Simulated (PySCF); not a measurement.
**Two runs on C5H12Si**

System: C5H12Si.
Method of the first run: GIAO PBE0/pcSseg-1 NMR shielding, non-relativistic, gas phase (PySCF 2.14.0).

The geometry comes from this level: PBE0-D3(BJ)/def2-SVP. Text and figures count atoms from 1; the logs count them from 0 in places.

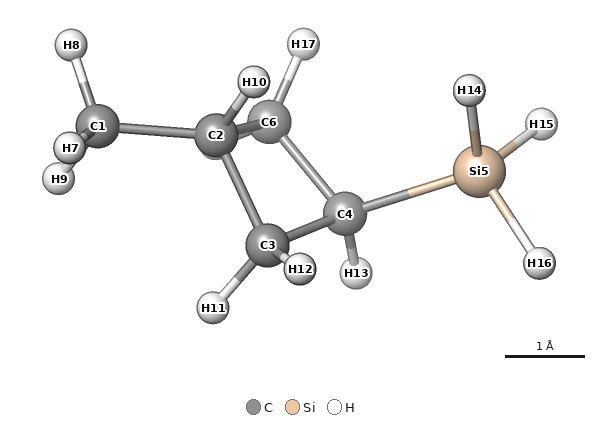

Fig. 1: The input geometry (ball-and-stick view, seen at a tilt; atoms are numbered from 1 in the order of the input).

The input, the first run:
```
{"job": {"kind": "nmr", "xc": "PBE0", "basis": "pcSseg-1"}, "charge": 0, "multiplicity": 1}
C     -2.591202    -0.157011     0.189813
C     -1.092395    -0.267727     0.026273
C     -0.398985     0.550021    -1.083287
C      0.762999     0.848569    -0.101167
Si     2.285443    -0.236798    -0.328659
C     -0.172332     0.418166     1.057934
H     -3.121070    -0.573861    -0.681616
H     -2.939296    -0.700401     1.082945
H     -2.899370     0.895973     0.296904
H     -0.806140    -1.328788    -0.069232
H     -0.967745     1.463744    -1.322534
H     -0.170632     0.034941    -2.030888
H      1.097161     1.898934    -0.071946
H      1.890703    -1.681054    -0.376193
H      3.242696    -0.050339     0.806754
H      2.988738     0.097570    -1.606972
H      0.242085    -0.205624     1.866954
H     -0.666433     1.288310     1.520650
```

The first line tells a small driver script what to run in PySCF; the rest is the geometry in Å.

Launched with:
```bash
OMP_NUM_THREADS=1 python <driver script> task.json out
```

Hardware: 1 CPU thread, shared host.

Output (the first run):
```
coarse grid: 14496 points
cycle   1  E = -486.7362153930  dE =  3.729e-01  |g| = 3.707e-01  |ddm| = 3.623e+00
cycle   2  E = -486.7206805457  dE =  1.553e-02  |g| = 4.516e-01  |ddm| = 7.709e-01
cycle   3  E = -486.7744307878  dE = -5.375e-02  |g| = 4.367e-02  |ddm| = 4.661e-01
cycle   4  E = -486.7747763643  dE = -3.456e-04  |g| = 1.992e-02  |ddm| = 5.538e-02
cycle   5  E = -486.7748675424  dE = -9.118e-05  |g| = 4.172e-03  |ddm| = 1.866e-02
cycle   6  E = -486.7748714755  dE = -3.933e-06  |g| = 8.177e-04  |ddm| = 4.459e-03
final grid: 132432 points
cycle   7  E = -486.8128403508  dE = -3.032e-05  |g| = 8.197e-03  |ddm| = 2.969e-02
cycle   8  E = -486.8128281604  dE =  1.219e-05  |g| = 1.073e-02  |ddm| = 1.772e-02
cycle   9  E = -486.8128581083  dE = -2.995e-05  |g| = 5.948e-04  |ddm| = 1.033e-02
cycle  10  E = -486.8128581806  dE = -7.236e-08  |g| = 1.872e-04  |ddm| = 6.359e-04
cycle  11  E = -486.8128581888  dE = -8.206e-09  |g| = 3.747e-05  |ddm| = 1.806e-04
cycle  12  E = -486.8128581891  dE = -3.100e-10  |g| = 1.461e-05  |ddm| = 5.896e-05
converged SCF energy = -486.8128581891

GIAO shielding tensors (ppm)
atom      isotropic    diamagn.    paramagn.     s11        s22        s33       span
  0 C      161.216     243.773     -82.558    145.100    153.401    185.146     40.046
  1 C      154.379     249.704     -95.324    137.672    160.629    164.838     27.166
  2 C      151.277     249.474     -98.198    139.857    141.037    172.936     33.079
  3 C      174.357     253.167     -78.810    158.782    177.129    187.159     28.377
  4 Si     411.993     879.681    -467.688    377.777    389.441    468.761     90.984
  5 C      151.227     248.981     -97.754    139.924    140.871    172.887     32.962
  6 H       30.126      27.841       2.285     25.824     27.508     37.047     11.222
  7 H       30.115      27.926       2.189     25.793     27.492     37.062     11.269
  8 H       30.462      29.119       1.343     26.628     29.338     35.421      8.793
  9 H       28.909      32.553      -3.644     24.234     30.425     32.067      7.833
 10 H       29.427      31.927      -2.500     26.632     28.050     33.600      6.968
 11 H       29.489      31.546      -2.057     25.513     27.819     35.135      9.622
 12 H       29.831      31.444      -1.614     24.899     28.226     36.367     11.469
 13 H       27.270      29.142      -1.872     23.747     26.717     31.345      7.598
 14 H       27.400      28.547      -1.147     24.087     25.192     32.921      8.834
 15 H       27.399      28.519      -1.120     24.086     25.191     32.919      8.833
 16 H       29.485      31.609      -2.123     25.512     27.817     35.127      9.614
 17 H       29.429      31.949      -2.520     26.633     28.041     33.613      6.979
```

For the second run the input was changed thus:
```diff
-"xc": "PBE0"
+"xc": "KT3"
+"pop": false
```

What does this change do to the results?

The total energies belong to different methods, so their difference says nothing on which is more stable or more accurate. The HOMO goes from −8.09 to −6.95 eV. The LUMO goes from 0.95 to 0.13 eV. The dipole moment goes from 0.97 to 0.93 D. Of all shieldings, the largest change is that of Si5, by +14.1 ppm. The functional changes from PBE0 to KT3. Exact exchange removes part of the self-interaction error of semilocal functionals, which pushes filled and empty levels apart. The SCF takes 13 iterations against 12.

Output (the second run):
```
coarse grid: 14496 points
cycle   1  E = -492.6285954405  dE =  2.222e-01  |g| = 5.155e-01  |ddm| = 3.686e+00
cycle   2  E = -492.5021395749  dE =  1.265e-01  |g| = 8.536e-01  |ddm| = 1.554e+00
cycle   3  E = -492.7071420149  dE = -2.050e-01  |g| = 8.769e-02  |ddm| = 1.063e+00
cycle   4  E = -492.7088822328  dE = -1.740e-03  |g| = 3.197e-02  |ddm| = 1.216e-01
cycle   5  E = -492.7091288999  dE = -2.467e-04  |g| = 6.305e-03  |ddm| = 3.168e-02
cycle   6  E = -492.7091378191  dE = -8.919e-06  |g| = 2.554e-03  |ddm| = 9.702e-03
final grid: 132432 points
cycle   7  E = -492.7276187291  dE = -1.986e-04  |g| = 1.086e-02  |ddm| = 5.571e-02
cycle   8  E = -492.7276066087  dE =  1.212e-05  |g| = 1.046e-02  |ddm| = 1.496e-02
cycle   9  E = -492.7276273134  dE = -2.070e-05  |g| = 3.889e-03  |ddm| = 1.312e-02
cycle  10  E = -492.7276311560  dE = -3.843e-06  |g| = 4.282e-04  |ddm| = 4.219e-03
cycle  11  E = -492.7276312028  dE = -4.678e-08  |g| = 1.073e-04  |ddm| = 5.502e-04
cycle  12  E = -492.7276312053  dE = -2.494e-09  |g| = 3.229e-05  |ddm| = 1.334e-04
cycle  13  E = -492.7276312056  dE = -3.163e-10  |g| = 8.320e-06  |ddm| = 5.262e-05
converged SCF energy = -492.7276312056

GIAO shielding tensors (ppm)
atom      isotropic    diamagn.    paramagn.     s11        s22        s33       span
  0 C      158.603     244.025     -85.422    142.376    150.359    183.073     40.697
  1 C      148.480     250.137    -101.657    130.774    154.802    159.865     29.091
  2 C      146.901     250.032    -103.131    133.796    137.560    169.347     35.551
  3 C      168.407     252.780     -84.373    152.828    170.576    181.816     28.988
  4 Si     426.099     882.086    -455.987    393.811    404.328    480.157     86.346
  5 C      146.853     249.586    -102.733    133.914    137.352    169.293     35.379
  6 H       30.156      27.957       2.199     26.125     27.676     36.667     10.543
  7 H       30.145      28.084       2.062     26.090     27.663     36.681     10.591
  8 H       30.512      29.404       1.108     27.035     29.460     35.040      8.005
  9 H       28.795      33.211      -4.416     24.419     30.530     31.435      7.016
 10 H       29.383      32.066      -2.683     26.822     28.246     33.081      6.259
 11 H       29.414      31.887      -2.473     25.672     27.909     34.661      8.989
 12 H       29.716      31.612      -1.897     25.056     28.372     35.719     10.663
 13 H       27.450      29.827      -2.377     24.115     26.906     31.330      7.216
 14 H       27.575      28.966      -1.390     24.417     25.445     32.864      8.447
 15 H       27.574      28.918      -1.344     24.416     25.444     32.863      8.447
 16 H       29.410      32.004      -2.594     25.671     27.906     34.652      8.981
 17 H       29.385      32.118      -2.733     26.824     28.237     33.095      6.271
```

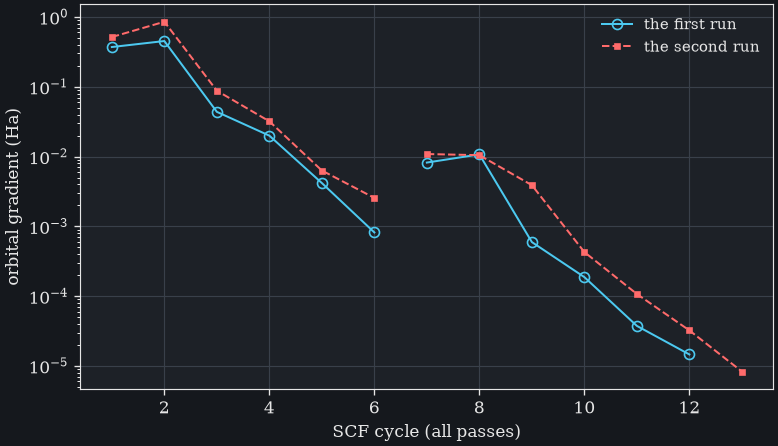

Fig. 2: Convergence of the two runs: orbital gradient against the SCF cycle. A break in a curve parts two SCF passes (coarse and final grid). The first run takes 12 cycles in all, and the second run takes 13.

The two runs side by side:

```tsv
quantity	the first run	the second run
outcome	converged	converged
total energy (hartree)	−486.812858	−492.727631
HOMO (eV)	−8.09	−6.95
LUMO (eV)	0.95	0.13
dipole moment (D)	0.97	0.93
shielding of C1 (ppm)	161.2	158.6
shielding of C2 (ppm)	154.4	148.5
shielding of C3 (ppm)	151.3	146.9
shielding of C4 (ppm)	174.4	168.4
shielding of Si5 (ppm)	412.0	426.1
shielding of C6 (ppm)	151.2	146.9
shielding of H14 (ppm)	27.3	27.5
SCF iterations	12	13
basis functions	169	169
wall time (shared host)	30 s	31 s
```

Hardware for the timed runs behind this: one thread of Arm Neoverse V1. The machines were shared with other jobs.
